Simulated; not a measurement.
**Single-point calculation of K₃H₂**

- system: K₃H₂ (5 atoms in the cell)
- method: DFT, PBE, plane waves, PAW, no spin polarisation

The structure was made by swapping elements on the sites of another compound; it need not be a known phase. Some settings of this run were made unusual or wrong on purpose.

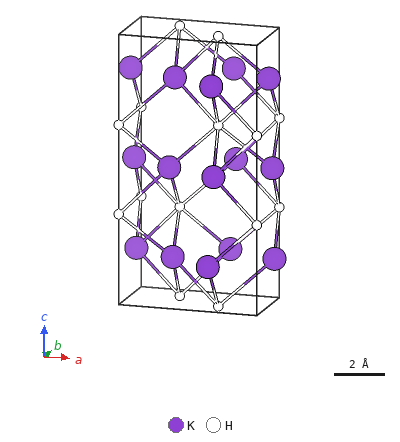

*The structure as given in the input (ball-and-stick view of the cell 3 times as large as that of the calculation, set on its symmetry axes, seen at an oblique angle).*

Near neighbours in the crystal (not all of them lie inside the picture): K has 4 H at 2.86 to 3.03 Å; H has 6 K at 2.86 to 3.03 Å.

**Outcome**

| quantity | value |
| --- | --- |
| outcome | converged |
| space group (tolerance 0.01 Å) | R32 (155) |
| electrons treated | 29 |
| free energy | −4645.7067 eV |
| Fermi energy | 3.730 eV |
| gap on the k-point mesh | none (metallic) |
| pressure | −1.28 GPa |
| largest force (length of the vector) | 0.131 eV/Å |
| hardware | 1 thread of Intel Xeon @ 2.50GHz (Skylake/Cascade Lake), 192 GiB of memory available, shared host |
| wall time | 1.3 s |
| peak memory | 0.35 GiB |

This input holds a deliberate fault: one k-point for a small cell (`kpoints.mp_grid.grid`). One point cannot sample the zone of a small cell. The run converged all the same; its numbers are those of the faulty input and shouldn't be used.

**Input file**
```yaml
crystal:
  lattice:
    - [3.5123796322, 2.0278733262, 3.6556143918]
    - [-3.5123796322, 2.0278733262, 3.6556143918]
    - [0.0, -4.0557466524, 3.6556143918]
  atoms:
    - { symbol: K, position: [0.5, 0.1854842013, 0.8145157987] }
    - { symbol: K, position: [0.8145157987, 0.5, 0.1854842013] }
    - { symbol: K, position: [0.1854842013, 0.8145157987, 0.5] }
    - { symbol: H, position: [0.3347031023, 0.3347031023, 0.3347031023] }
    - { symbol: H, position: [0.6652968977, 0.6652968977, 0.6652968977] }
basis:
  ecutwfc: 420
kpoints:
  mp_grid: { grid: [1, 1, 1] }
hamiltonian:
  xc: pbe
scf:
  occupations: { method: gaussian, width: 0.1 }
  max_iter: 50
output:
  forces: true
  eigenvalues: true
  stress: true
```

Run as:
```bash
dft run input.yaml --threads 1 --pin off --max-ram 2560MiB --backend cpu --events-out ev --progress --plain --runs-dir out
```

**What the program printed**
```
Engine: dft, x86_64-unknown-linux-gnu
Pseudopotentials: kind: paw
Pseudopotential: K, paw, valence charge 9, recommended cutoff 420 eV (normal), K.paw
Pseudopotential: H, paw, valence charge 1, recommended cutoff 420 eV (normal), H.paw
Functional definition: PBE
  parameter kappa = 0.804
  parameter beta = 0.06672455060314922
  exchange = pbe_x(kappa = kappa, mu = beta*pi^2/3)
  correlation = pbe_c(beta = beta)
Crystal: 5 atoms, lattice volume = 156.226 Å³
Basis set: ecut = 420 eV, 3025 PW (Γ), exchange–correlation on 80×80×80 points (8 copies of the dense FFT grid, shifted against one another)
Bands: 20, of which v1, the nominal top of the filled ones, is band 15 counted from 1 (14 counted from 0)
Symmetry: 6 space group operations
Space group: R32 (ITA 155), of the structure as read, at distance tolerance 5.4e-5 Å
k-points: 1
Non-local potential: K, projectors of the file, l = 0: 3, l = 1: 2, l = 2: 2
Non-local potential: H, projectors of the file, l = 0: 2, l = 1: 1
PAW form: soft (Blöchl's): semilocal exchange-correlation on the pseudo side does not see the compensation charge
PAW one-centre angular grid: K, 110 points (default); XC on 64 Gauss nodes
PAW one-centre angular grid: H, 110 points (default); XC on 64 Gauss nodes
Initial density: superposition of atomic densities (neutral atoms: chi_scale 0, normalization atom), corrected by the library's trained network
Initial wavefunctions: pseudopotential atomic-orbital guess
Functional: x = pbe(κ = 0.804, μ = 0.2195149727645171), c = pbe(β = 0.06672455060314922)
SCF iter   1: F=—  HF=-4645.713620 eV  |F-HF|=—  |Δ(HF+E_count)|=         —  Δρ=4.00e-3  dr2=9.54e-2  ethr=1.77e-3  ⟨swp⟩=6.0  Hψ=114  notcnv=0
preconditioner: auto → Resta (q_TF=auto, 2.061 Å⁻¹)  ε∞=2.8  [insulator: Δε(μ)=1.513 eV  Ē_g=5.006 eV  σ=0.100 eV  W_gap=0.50  n_scr=20 (ndim 8)  ℏωp=6.6 eV  f_vac=0.000  D(μ)=11.28/eV (n_scr^D=130)  ε∞_Penn≈2.8]
SCF iter   2: F=—  HF=-4645.707616 eV  |F-HF|=—  |Δ(HF+E_count)|=   6.00e-3  Δρ=2.63e-3  dr2=3.93e-2  ethr=3.29e-4  ⟨swp⟩=1.0  Hψ=28  notcnv=0
SCF iter   3: F=—  HF=-4645.706515 eV  |F-HF|=—  |Δ(HF+E_count)|=   1.10e-3  Δρ=4.12e-4  dr2=5.83e-4  ethr=1.36e-4  ⟨swp⟩=2.0  Hψ=24  notcnv=0
SCF iter   4: F=—  HF=-4645.706720 eV  |F-HF|=—  |Δ(HF+E_count)|=   2.05e-4  Δρ=1.32e-4  dr2=2.45e-5  ethr=2.01e-6  ⟨swp⟩=3.0  Hψ=31  notcnv=0
automatic band count: iteration 4 solves 19 bands in place of 20: the levels show a gap, and the empty bands left out lie too high to hold charge; the band table lists the bands solved (type scf.n_extra_bands for more)
SCF iter   5: F=—  HF=-4645.706739 eV  |F-HF|=—  |Δ(HF+E_count)|=   1.95e-5  Δρ=4.16e-5  dr2=2.85e-6  ethr=8.45e-8  ⟨swp⟩=2.0  Hψ=31  notcnv=0
SCF iter   6: F=—  HF=-4645.706743 eV  |F-HF|=—  |Δ(HF+E_count)|=   4.03e-6  Δρ=7.13e-6  dr2=1.03e-7  ethr=9.83e-9  ⟨swp⟩=3.0  Hψ=31  notcnv=0
SCF iter   7: F=-4645.706744 eV  HF=-4645.706744 eV  |F-HF|=7.62e-9  |Δ(HF+E_count)|=   1.76e-7  Δρ=1.91e-6  dr2=8.22e-9  ethr=3.45e-10  ⟨swp⟩=5.0  Hψ=78  notcnv=0
SCF 1 converged in 7 iterations: F = -4645.706744 eV  dr2 = 8.22e-9
  greatest PAW one-centre occupation: 0.988 electrons in one spin orbital (limit 2), on the K atom at site 2 (counted from 0), in its partial waves of l = 0
```

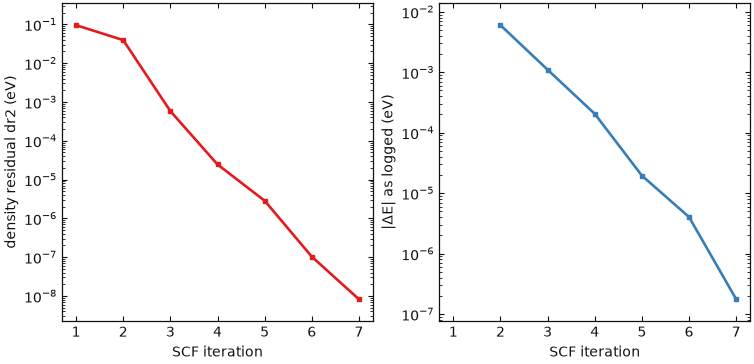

*Convergence of the self-consistent field: density residual dr2 and size of the energy change against the SCF iteration.*

The residual falls at every step.

```
SCF converged after 7 iterations
Free energy (F): -4645.706744 eV
Harris-Foulkes:  -4645.706744 eV  (|F-HF|=7.62e-9)
Internal energy: -4645.650325 eV  (E = F + TS)
E sigma→0 (E₀):  -4645.678534 eV
Entropy (-TS):   -0.056419 eV (-11.284 meV/atom)
Fermi energy:    3.729937 eV
--- Per-component energies (eV) ---
  E_band       = -385.453793
  E_kinetic    = 784.074527
  E_local      = -2015.437611  (includes V_loc(G=0)·N_el)
  E_nonlocal   = 41.483692
  E_hartree    = 703.690815
  E_xc         = -421.468939
  E_vxc        = -515.211337  (∫ρ·V_xc dr)
  E_paw        = -2346.331461  (= ΣΔE_a)
  E_vpaw       = -87.740452  (= ΣTr[D̂ρ^β])
  E_aug_tail   = -0.002154  (compensation charges beyond the density's cutoff)
  E_ewald      = -1391.659192
  E_smearing   = -0.056419  (= −TS)
  E_closure    = -0.000000  (closes the sum)
  Σ components = -4645.706744   (vs F -4645.706744, Δ=0.00e0)
--- Forces (eV/Å), atoms counted from 1 ---
  atom   1  K     -0.05701000     0.09874422     0.00000000
  atom   2  K     -0.05701000    -0.09874422    -0.00000000
  atom   3  K      0.11402000    -0.00000000     0.00000000
  atom   4  H      0.00000000     0.00000000     0.13103385
  atom   5  H      0.00000000    -0.00000000    -0.13103385
  max |Σ_I F_I| component: 6.89e-26 eV/Å
--- Stress (GPa, compression-positive) ---
       -0.901748       0.000000       0.000000
       -0.000000      -0.901748      -0.000000
        0.000000      -0.000000      -2.049447
  P = ⅓ Tr σ = -1.2843 GPa (-12.843 kbar)
--- Band table (eV) ---
  k-point 0: bands = ["-28.6323", "-28.5869", "-28.5869", "-12.1716", "-12.1716", "-12.1716", "-12.1416", "-12.1416", "-12.1071", "-12.0033", "-12.0033", "-11.9497", "-0.6931", "0.7686", "3.7299", "5.2503", "5.2503", "6.7724", "7.1993"]
```
